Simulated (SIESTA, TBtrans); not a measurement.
# Transport through 1 layer of Ta in Au(100), on the host's in-plane sites, first of a series, part 2 of 3

How does the conductance change along a series of junctions, the first being 1 layer of Ta in Au(100), on the host's in-plane sites? The current runs along the third cell vector; the first and last atoms are layers of the leads.

SIESTA 5.4.2 and TBtrans 5.4.2; PBE, numerical atomic orbitals (SZP), PseudoDojo norm-conserving files converted to PSML; Green functions with half-infinite leads (the session's first sound run).

So far. Step 2 (One principal layer of the lead): SIESTA lists orbital radii in bohr. The longest on the lead's atoms, 6.13 bohr, is 3.24 Å, so two such orbitals overlap up to 6.49 Å; the nearest atoms of layers two apart are 10.63 Å apart. The projectors of the pseudopotentials let the Hamiltonian reach a little farther than the overlap. Step 3 (The junction at zero bias, 14 atoms, case layers 1): This run is periodic; the leads' self-energies come in only at the next step.

## 4. T(E) at 0 V, 14 atoms, case layers 1

This step: PBE, numerical atomic orbitals (SZP), PseudoDojo norm-conserving files converted to PSML; Hamiltonian of the periodic cell between leads' self-energies (TBtrans 5.4.2).

With the Hamiltonian fixed, the transmission follows on an energy grid along the real axis; no further self-consistency is needed.

TBT.fdf

```
TS.Voltage 0 eV
TBT.HS DEV.TSHS
%block TBT.k
  18 0 0 0.0
  0 18 0 0.0
  0 0 1 0.0
%endblock TBT.k
%block TBT.Contour.line
  from -1.02 eV to 1.02 eV
  delta 0.04 eV
  method mid-rule
%endblock TBT.Contour.line
TBT.T.Bulk true
TBT.DOS.Gf true
TBT.T.Eig 0
TBT.Elecs.Eta 0.0001 eV
%include DEV.fdf
```

Command:

```sh
OMP_NUM_THREADS=1 mpirun -n 4 tbtrans TBT.fdf > s0.tbt0.out
```

Log:

```text
[set-up: chosen lines alone; mixer, timer, moment and ruler lines and repeats of a warning are left out throughout]
                           *  WELCOME TO TBtrans  *
reinit: Reading from file TBT.fdf
reinit: System Label: DEV
tbt: Number of transport k-points = 164
tbt: Electronic temperature (reference)             =  300.0000 K
tbt: No applied bias
tbt:           >> Electrodes <<
tbt: >> Left
tbt:   Chemical shift                               =    0.000000 eV
tbt:   Electronic temperature                       =  300.000000 K
tbt:   Electrode self-energy imaginary Eta          =  0.1000E-03 eV
tbt: >> Right
tbt:   Chemical shift                               =    0.000000 eV
tbt:   Electronic temperature                       =  300.000000 K
tbt:   Electrode self-energy imaginary Eta          =  0.1000E-03 eV
ts:              >> TBtrans contour <<
 Left principal cell is perfect!
 Right principal cell is perfect!
Region (6): [A]-device
  [ 5 -- 10 ]
  [ 1 -- 4 ]
  [ 5 -- 7 ]
  [ 11 -- 14 ]
  [ 9 -- 10 ]
Region (3): [TRI] device region
tbt: [memory] sum of electrode and sparse: 2.476 MB
tbt: Estimated file size of DEV.TBT.nc: 5.911 MB
[...]
Currents (ensure entire Fermi function window):
Left -> Right, V [V] / I [A]:  0.00000     V /  0.00000     A
Left -> Right, V [V] / P [W]:  0.00000     V /  0.00000     W
```

Run time: 33 s. Hardware: 4 MPI ranks of Arm Neoverse V2, shared host; peak memory 0.17 GiB.

This step gave:

| Item | Value |
| --- | --- |
| transmission at the Fermi level | 0.4776 |
| open channels of the lead | 0.9287 |
| conductance | 0.4849 G₀ |
| conductance per area | 4.32e14 S/m² |

One spin. The transmission by energy, zero at the Fermi level:

| energy (eV) | transmission |
| --- | --- |
| -1.000 | 0.516 |
| -0.840 | 0.576 |
| -0.680 | 0.548 |
| -0.560 | 0.563 |
| -0.520 | 0.562 |
| -0.400 | 0.536 |
| -0.240 | 0.492 |
| -0.120 | 0.521 |
| -0.080 | 0.517 |
| 0.000 | 0.478 |
| 0.080 | 0.485 |
| 0.240 | 0.504 |
| 0.400 | 0.494 |
| 0.520 | 0.493 |
| 0.680 | 0.500 |
| 0.840 | 0.487 |
| 1.000 | 0.500 |

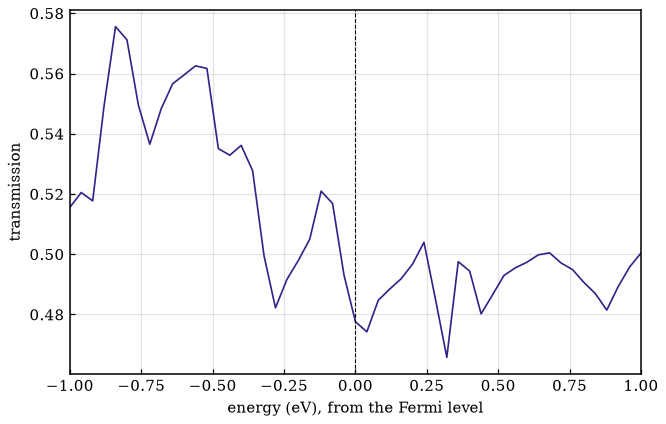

Transmission, plotted against energy.

At the mean Fermi level; k in fractions of b1, b2. Transmission by k, the first 40 of 164 rows:

| k1 | k2 | weight | t |
| --- | --- | --- | --- |
| -0.4444 | 0 | 0.006173 | 0.7286 |
| -0.3889 | 0 | 0.006173 | 0.3661 |
| -0.3333 | 0 | 0.006173 | 0.1304 |
| -0.2778 | 0 | 0.006173 | 0.04874 |
| -0.2222 | 0 | 0.006173 | 0.7329 |
| -0.1667 | 0 | 0.006173 | 0.9558 |
| -0.1111 | 0 | 0.006173 | 0.4638 |
| -0.05556 | 0 | 0.006173 | 0.08698 |
| 0 | 0 | 0.003086 | 0.01522 |
| 0.5 | 0 | 0.003086 | 2.74e-12 |
| -0.4444 | 0.05556 | 0.006173 | 0.6695 |
| -0.3889 | 0.05556 | 0.006173 | 0.2226 |
| -0.3333 | 0.05556 | 0.006173 | 0.08657 |
| -0.2778 | 0.05556 | 0.006173 | 0.06735 |
| -0.2222 | 0.05556 | 0.006173 | 0.7752 |
| -0.1667 | 0.05556 | 0.006173 | 0.9392 |
| -0.1111 | 0.05556 | 0.006173 | 0.4998 |
| -0.05556 | 0.05556 | 0.006173 | 0.1744 |
| 0 | 0.05556 | 0.006173 | 0.08698 |
| 0.05556 | 0.05556 | 0.006173 | 0.1744 |
| 0.1111 | 0.05556 | 0.006173 | 0.4998 |
| 0.1667 | 0.05556 | 0.006173 | 0.9392 |
| 0.2222 | 0.05556 | 0.006173 | 0.7752 |
| 0.2778 | 0.05556 | 0.006173 | 0.06735 |
| 0.3333 | 0.05556 | 0.006173 | 0.08657 |
| 0.3889 | 0.05556 | 0.006173 | 0.2226 |
| 0.4444 | 0.05556 | 0.006173 | 0.6695 |
| 0.5 | 0.05556 | 0.006173 | 6.20e-12 |
| -0.4444 | 0.1111 | 0.006173 | 0.3858 |
| -0.3889 | 0.1111 | 0.006173 | 0.01143 |
| -0.3333 | 0.1111 | 0.006173 | 0.002998 |
| -0.2778 | 0.1111 | 0.006173 | 0.1503 |
| -0.2222 | 0.1111 | 0.006173 | 0.8607 |
| -0.1667 | 0.1111 | 0.006173 | 0.9187 |
| -0.1111 | 0.1111 | 0.006173 | 0.6456 |
| -0.05556 | 0.1111 | 0.006173 | 0.4998 |
| 0 | 0.1111 | 0.006173 | 0.4638 |
| 0.05556 | 0.1111 | 0.006173 | 0.4998 |
| 0.1111 | 0.1111 | 0.006173 | 0.6456 |
| 0.1667 | 0.1111 | 0.006173 | 0.9187 |

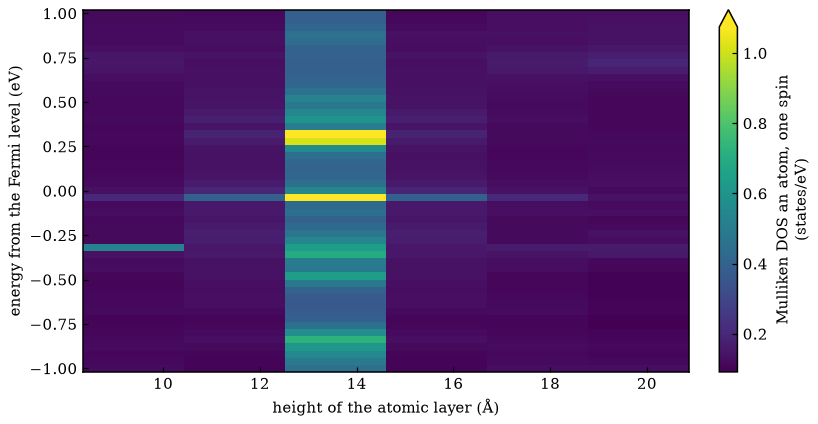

Mulliken DOS an atom, one spin over height of the atomic layer and energy from the Fermi level.

One spin. Table of open channels of the lead by energy, zero at the Fermi level:

| energy (eV) | open channels of the lead |
| --- | --- |
| -1.000 | 0.805 |
| -0.920 | 0.805 |
| -0.800 | 0.830 |
| -0.720 | 0.830 |
| -0.600 | 0.867 |
| -0.520 | 0.867 |
| -0.400 | 0.867 |
| -0.320 | 0.855 |
| -0.200 | 0.904 |
| -0.120 | 0.929 |
| 0.000 | 0.929 |
| 0.120 | 0.953 |
| 0.200 | 0.953 |
| 0.320 | 0.978 |
| 0.400 | 0.966 |
| 0.480 | 0.966 |
| 0.600 | 0.990 |
| 0.720 | 1.03 |
| 0.800 | 1.00 |
| 0.880 | 1.00 |
| 1.000 | 1.00 |

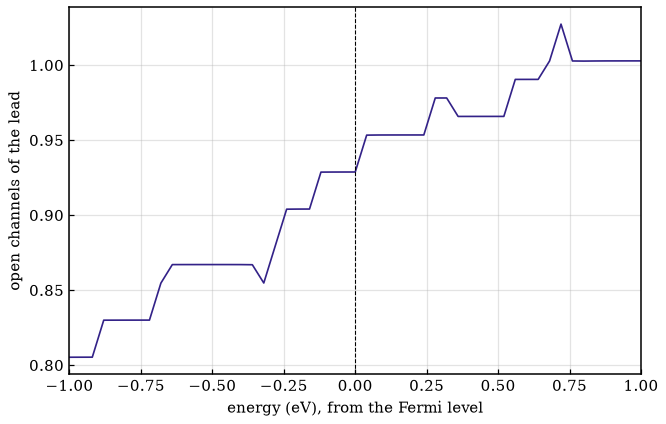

Open channels of the lead against energy.

The density of states, device has structure finer than the step of the table below, so its rows give means over 0.2 eV, whole bins alone (the curve runs from -1 to 1 eV). Peaks (eV: height): -0.84: 1.31, -0.32: 1.79, -0.04: 2.46, 0.32: 2.33.

One spin; device region. Table of density of states, device by energy, zero at the Fermi level; means over each step:

| energy (eV) | density of states, device (states/eV) |
| --- | --- |
| -0.8 | 1.10 |
| -0.6 | 0.977 |
| -0.4 | 1.30 |
| -0.2 | 1.16 |
| 0.0 | 1.41 |
| 0.2 | 1.22 |
| 0.4 | 1.38 |
| 0.6 | 1.09 |
| 0.8 | 1.11 |

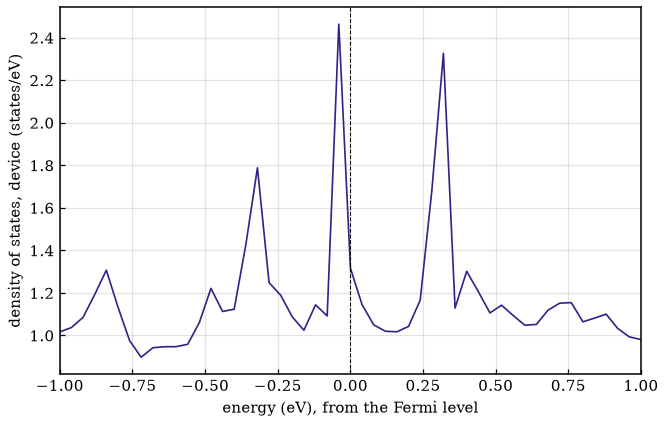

Density of states, device against energy.

The conductance is 0.485 G0. By hand: With G0 = 2e²/h = 77.48 µS, G = 0.485 × 77.48 µS = 37.6 µS, a resistance of 26.6 kΩ a cell. Per area that is a resistance of 0.00231 Ω µm², or 1.12 fΩ m² once the contact resistance of the lead's 0.9366 channels (thermal mean) is taken off.

## 5. The junction at zero bias, 14 atoms, case layers 2

This step: PBE, numerical atomic orbitals (SZP), PseudoDojo norm-conserving files converted to PSML; periodic run of the junction (SIESTA 5.4.2).

System of this step: 2 layers of Ta in Au(100), on the host's in-plane sites. The cell holds 14 atoms: 12 Au and 2 Ta. Its edges and angles: a = 2.949 Å, b = 2.949 Å, c = 29.229 Å, α = 90.0°, β = 90.0°, γ = 90.0°. Regions: left electrode layer, 4 atoms (4 Au); scattering region, 6 atoms (4 Au and 2 Ta); right electrode layer, 4 atoms (4 Au). The structure's axis is c.

Changed here: layers 2.

DEV.fdf

```
SystemLabel DEV
NumberOfAtoms 14
NumberOfSpecies 2
%block ChemicalSpeciesLabel
  1 79 Au
  2 73 Ta
%endblock ChemicalSpeciesLabel
LatticeConstant 1.0 Ang
%block LatticeVectors
  2.948635 0.000000 0.000000
  0.000000 2.948635 0.000000
  0.000000 0.000000 29.228934
%endblock LatticeVectors
AtomicCoordinatesFormat Ang
%block AtomicCoordinatesAndAtomicSpecies
  0.000000 0.000000 1.042500 1
  1.474318 1.474318 3.127500 1
  0.000000 0.000000 5.212500 1
  1.474318 1.474318 7.297500 1
  0.000000 0.000000 9.382500 1
  1.474318 1.474318 11.467500 1
  0.000000 0.000000 13.562234 2
  1.474318 1.474318 15.666701 2
  0.000000 0.000000 17.761434 1
  1.474318 1.474318 19.846434 1
  0.000000 0.000000 21.931434 1
  1.474318 1.474318 24.016434 1
  0.000000 0.000000 26.101434 1
  1.474318 1.474318 28.186434 1
%endblock AtomicCoordinatesAndAtomicSpecies
XC.Functional GGA
XC.Authors PBE
PAO.BasisSize SZP
PAO.EnergyShift 0.01 Ry
PAO.SplitNorm 0.15
Mesh.Cutoff 300 Ry
ElectronicTemperature 300 K
Spin non-polarized
MaxSCFIterations 200
SCF.MustConverge true
SCF.DM.Tolerance 0.0001
SCF.H.Tolerance 0.001 eV
SCF.Mixer.Method Pulay
SCF.Mixer.Weight 0.05
SCF.Mixer.History 10
WriteMullikenPop 1
%block kgrid.MonkhorstPack
  10 0 0 0.0
  0 10 0 0.0
  0 0 2 0.0
%endblock kgrid.MonkhorstPack
%block TS.Elecs
  Left
  Right
%endblock TS.Elecs
%block TS.Elec.Left
  HS ELEC.TSHS
  DM-init bulk
  chemical-potential Left
  semi-inf-direction -A3
  electrode-position 1
  bulk true
  Eta 0.0001 eV
  Out-of-core true
  tbt.Out-of-core false
%endblock TS.Elec.Left
%block TS.Elec.Right
  HS ELEC.TSHS
  DM-init bulk
  chemical-potential Right
  semi-inf-direction +A3
  electrode-position end -1
  bulk true
  Eta 0.0001 eV
  Out-of-core true
  tbt.Out-of-core false
%endblock TS.Elec.Right
%block TS.ChemPots
  Left
  Right
%endblock TS.ChemPots
%block TS.ChemPot.Left
  mu V/2
  contour.eq
    begin
      C-Left
      T-Left
    end
%endblock TS.ChemPot.Left
%block TS.Contour.C-Left
  part circle
  from -130.0 eV + V/2 to -10 kT + V/2
  points 40
  method g-legendre
%endblock TS.Contour.C-Left
%block TS.Contour.T-Left
  part tail
  from prev to inf
  points 10
  method g-fermi
%endblock TS.Contour.T-Left
%block TS.ChemPot.Right
  mu -V/2
  contour.eq
    begin
      C-Right
      T-Right
    end
%endblock TS.ChemPot.Right
%block TS.Contour.C-Right
  part circle
  from -130.0 eV - V/2 to -10 kT - V/2
  points 40
  method g-legendre
%endblock TS.Contour.C-Right
%block TS.Contour.T-Right
  part tail
  from prev to inf
  points 10
  method g-fermi
%endblock TS.Contour.T-Right
TS.Elecs.Neglect.Principal true
TS.Contours.Eq.Pole 2.5 eV
%block TS.Contours.nEq
  neq
%endblock TS.Contours.nEq
%block TS.Contour.nEq.neq
  part line
  from -|V|/2 - 5 kT to |V|/2 + 5 kT
  delta 0.02 eV
  method mid-rule
%endblock TS.Contour.nEq.neq
Diag.ParallelOverK true
SaveElectrostaticPotential true
DM.UseSaveDM true
SolutionMethod diagon
TS.HS.Save true
```

Command:

```sh
OMP_NUM_THREADS=1 mpirun -n 4 siesta DEV.fdf > s1.scf0.out
```

Log:

```text
[...]
initatomlists: Number of atoms, orbitals, and projectors:     14   182   364
siesta: k-grid: Number of k-points = 116
Attempting to read DM from file... Failed...
InitMesh: MESH = 32 x 32 x 320 = 327680
[...]
iscf     Eharris(eV)        E_KS(eV)     FreeEng(eV)     dDmax    Ef(eV) dHmax(eV)
[...]
scf:   23   -51913.486585   -51913.486586   -51913.499286  0.000020 -1.645719  0.001785
   scf:   24   -51913.486585   -51913.486586   -51913.499287  0.000021 -1.645989  0.003059
   scf:   25   -51913.486586   -51913.486586   -51913.499287  0.000016 -1.646173  0.001792
   scf:   26   -51913.486585   -51913.486585   -51913.499287  0.000019 -1.646234  0.000623
[...]
SCF Convergence by DM+H criterion
max |DM_out - DM_in|         :     0.0000191062
max |H_out - H_in|      (eV) :     0.0006229619
SCF cycle converged after 26 iterations
siesta:         Total =  -51913.486585
siesta:         Fermi =      -1.646234
Job completed
```

The job ended after 30 s (4 MPI ranks; peak memory 0.79 GiB).

Counted from each run's Fermi level, the end layer's on-site energies lie 0.0034 eV from those of the bulk electrode, a small step on average. The largest force on an atom between the electrode layers is 1.1 eV/Å, so this geometry lies well off its minimum at this level.

## 6. Transmission at zero bias, 14 atoms, case layers 2

This step: PBE, numerical atomic orbitals (SZP), PseudoDojo norm-conserving files converted to PSML; Hamiltonian of the periodic cell between leads' self-energies (TBtrans 5.4.2).

TBT.fdf is that of step 4.

Command:

```sh
OMP_NUM_THREADS=1 mpirun -n 4 tbtrans TBT.fdf > s1.tbt0.out
```

Log:

```text
[set-up: chosen lines alone; mixer, timer, moment and ruler lines and repeats of a warning are left out throughout]
                           *  WELCOME TO TBtrans  *
reinit: Reading from file TBT.fdf
reinit: System Label: DEV
tbt: Number of transport k-points = 164
tbt: Electronic temperature (reference)             =  300.0000 K
tbt: No applied bias
tbt:           >> Electrodes <<
tbt: >> Left
tbt:   Chemical shift                               =    0.000000 eV
tbt:   Electronic temperature                       =  300.000000 K
[...]
tbt:   Chemical shift                               =    0.000000 eV
tbt:   Electronic temperature                       =  300.000000 K
tbt:   Electrode self-energy imaginary Eta          =  0.1000E-03 eV
ts:              >> TBtrans contour <<
 Left principal cell is perfect!
 Right principal cell is perfect!
Region (6): [A]-device
  [ 5 -- 10 ]
  [ 1 -- 4 ]
  [ 5 -- 7 ]
  [ 11 -- 14 ]
  [ 8 -- 10 ]
Region (3): [TRI] device region
tbt: [memory] sum of electrode and sparse: 2.599 MB
tbt: Estimated file size of DEV.TBT.nc: 5.911 MB
[...]
Currents (ensure entire Fermi function window):
Left -> Right, V [V] / I [A]:  0.00000     V /  0.00000     A
Left -> Right, V [V] / P [W]:  0.00000     V /  0.00000     W
```

The job ended after 33 s (4 MPI ranks; peak memory 0.18 GiB).

One spin. The transmission by energy, zero at the Fermi level:

| energy (eV) | transmission |
| --- | --- |
| -1.000 | 0.385 |
| -0.920 | 0.349 |
| -0.800 | 0.383 |
| -0.720 | 0.366 |
| -0.600 | 0.357 |
| -0.520 | 0.376 |
| -0.400 | 0.387 |
| -0.320 | 0.383 |
| -0.200 | 0.419 |
| -0.160 | 0.434 |
| -0.120 | 0.424 |
| 0.000 | 0.436 |
| 0.120 | 0.399 |
| 0.160 | 0.426 |
| 0.200 | 0.418 |
| 0.320 | 0.409 |
| 0.400 | 0.408 |
| 0.440 | 0.430 |
| 0.480 | 0.423 |
| 0.600 | 0.416 |
| 0.720 | 0.449 |
| 0.800 | 0.467 |
| 0.880 | 0.520 |
| 0.920 | 0.547 |
| 1.000 | 0.540 |

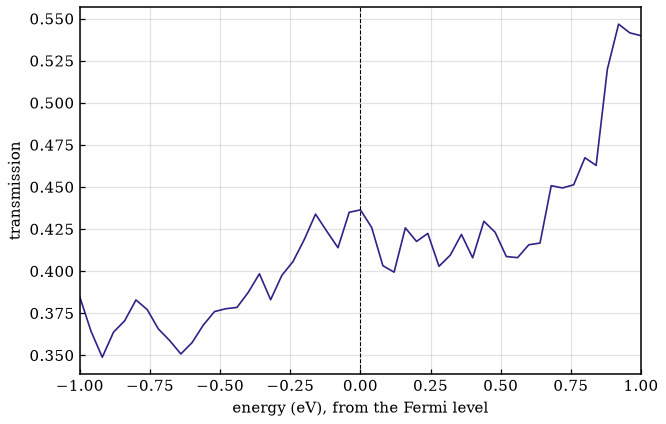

Transmission against energy.

The conductance is 0.429 G0, 12 % under that of the case layers 1. Per area that is a resistance of 0.00262 Ω µm², or 1.42 fΩ m² once the contact resistance of the lead's 0.9366 channels (thermal mean) is taken off.

## 7. Self-consistent junction, 0 V, 16 atoms, case layers 3

This step: PBE, numerical atomic orbitals (SZP), PseudoDojo norm-conserving files converted to PSML; periodic run of the junction (SIESTA 5.4.2).

System of this step: 3 layers of Ta in Au(100), on the host's in-plane sites. The cell holds 16 atoms: 13 Au and 3 Ta. Cell: a = 2.949 Å, b = 2.949 Å, c = 33.418 Å, α = 90.0°, β = 90.0°, γ = 90.0°. Regions: left electrode layer, 4 atoms (4 Au); scattering region, 8 atoms (5 Au and 3 Ta); right electrode layer, 4 atoms (4 Au). The structure's axis is c.

Changed here: layers 3.

DEV.fdf, as its differences from that of step 5:

```diff
@@ -1,3 +1,3 @@
 SystemLabel DEV
-NumberOfAtoms 14
+NumberOfAtoms 16
 NumberOfSpecies 2
@@ -11,3 +11,3 @@
   0.000000 2.948635 0.000000
-  0.000000 0.000000 29.228934
+  0.000000 0.000000 33.418401
 %endblock LatticeVectors
@@ -23,8 +23,10 @@
   1.474318 1.474318 15.666701 2
-  0.000000 0.000000 17.761434 1
-  1.474318 1.474318 19.846434 1
-  0.000000 0.000000 21.931434 1
-  1.474318 1.474318 24.016434 1
-  0.000000 0.000000 26.101434 1
-  1.474318 1.474318 28.186434 1
+  0.000000 0.000000 17.771168 2
+  1.474318 1.474318 19.865901 1
+  0.000000 0.000000 21.950901 1
+  1.474318 1.474318 24.035901 1
+  0.000000 0.000000 26.120901 1
+  1.474318 1.474318 28.205901 1
+  0.000000 0.000000 30.290901 1
+  1.474318 1.474318 32.375901 1
 %endblock AtomicCoordinatesAndAtomicSpecies
```

Command:

```sh
OMP_NUM_THREADS=1 mpirun -n 4 siesta DEV.fdf > s2.scf0.out
```

Log:

```text
[...]
initatomlists: Number of atoms, orbitals, and projectors:     16   208   421
siesta: k-grid: Number of k-points = 116
Attempting to read DM from file... Failed...
InitMesh: MESH = 32 x 32 x 360 = 368640
[...]
iscf     Eharris(eV)        E_KS(eV)     FreeEng(eV)     dDmax    Ef(eV) dHmax(eV)
[...]
scf:   25   -57714.719596   -57714.719598   -57714.738820  0.000033 -1.723805  0.001570
   scf:   26   -57714.719591   -57714.719595   -57714.738820  0.000023 -1.724029  0.002065
   scf:   27   -57714.719593   -57714.719594   -57714.738820  0.000018 -1.724113  0.001383
   scf:   28   -57714.719592   -57714.719593   -57714.738820  0.000007 -1.724168  0.000840
[...]
SCF Convergence by DM+H criterion
max |DM_out - DM_in|         :     0.0000070105
max |H_out - H_in|      (eV) :     0.0008397635
SCF cycle converged after 28 iterations
siesta:         Total =  -57714.719593
siesta:         Fermi =      -1.724168
Job completed
```

It took 42 s on 4 MPI ranks; peak memory 0.82 GiB.

Counted from each run's Fermi level, the end layer's on-site energies lie 0.0042 eV from those of the bulk electrode, a small step on average. The largest force on an atom between the electrode layers is 1.3 eV/Å, so this geometry lies well off its minimum at this level.

## 8. T(E) at 0 V, 16 atoms, case layers 3

This step: PBE, numerical atomic orbitals (SZP), PseudoDojo norm-conserving files converted to PSML; Hamiltonian of the periodic cell between leads' self-energies (TBtrans 5.4.2).

TBT.fdf is that of step 6.

Command:

```sh
OMP_NUM_THREADS=1 mpirun -n 4 tbtrans TBT.fdf > s2.tbt0.out
```

Log:

```text
[set-up: chosen lines alone; mixer, timer, moment and ruler lines and repeats of a warning are left out throughout]
                           *  WELCOME TO TBtrans  *
reinit: Reading from file TBT.fdf
reinit: System Label: DEV
tbt: Number of transport k-points = 164
tbt: Electronic temperature (reference)             =  300.0000 K
tbt: No applied bias
tbt:           >> Electrodes <<
tbt: >> Left
tbt:   Chemical shift                               =    0.000000 eV
tbt:   Electronic temperature                       =  300.000000 K
[...]
tbt:   Electronic temperature                       =  300.000000 K
tbt:   Electrode self-energy imaginary Eta          =  0.1000E-03 eV
ts:              >> TBtrans contour <<
 Left principal cell is perfect!
 Right principal cell is perfect!
Region (8): [A]-device
  [ 5 -- 12 ]
  [ 1 -- 4 ]
  [ 5 -- 7 ]
  [ 13 -- 16 ]
  [ 11 -- 12 ]
Region (3): [TRI] device region
tbt: [memory] sum of electrode and sparse: 2.974 MB
tbt: Estimated file size of DEV.TBT.nc: 6.741 MB
[...]
Currents (ensure entire Fermi function window):
Left -> Right, V [V] / I [A]:  0.00000     V /  0.00000     A
Left -> Right, V [V] / P [W]:  0.00000     V /  0.00000     W
```

The job ended after 34 s (4 MPI ranks; peak memory 0.19 GiB).

One spin. Transmission against energy, zero at the Fermi level:

| energy (eV) | transmission |
| --- | --- |
| -1.000 | 0.387 |
| -0.840 | 0.319 |
| -0.680 | 0.291 |
| -0.520 | 0.275 |
| -0.400 | 0.310 |
| -0.240 | 0.425 |
| -0.080 | 0.465 |
| 0.000 | 0.440 |
| 0.080 | 0.381 |
| 0.240 | 0.378 |
| 0.280 | 0.408 |
| 0.400 | 0.335 |
| 0.520 | 0.385 |
| 0.640 | 0.439 |
| 0.680 | 0.426 |
| 0.840 | 0.424 |
| 0.880 | 0.511 |
| 1.000 | 0.461 |

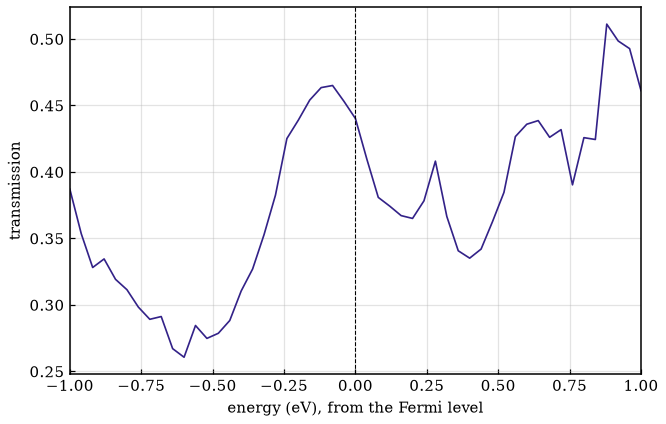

Transmission, plotted against energy.

The conductance is 0.432 G0, 11 % under that of the case layers 1. Per area that is a resistance of 0.00259 Ω µm², or 1.40 fΩ m² once the contact resistance of the lead's 0.9366 channels (thermal mean) is taken off.

(Continued in part 3 of 3.)

[Logs are printed without paths, hosts, clocks, repeated set-up lines and the standing remarks that a program may print on its own settings, such as how far it seeks lower states.]

[Hosts, paths, dates, database ids (printed as entryN), source tags and the programs' standing remarks are cut or masked in the printed files.]

[The hand estimate by Mott's formula is printed only where it lies within 25 % of the full integral.]
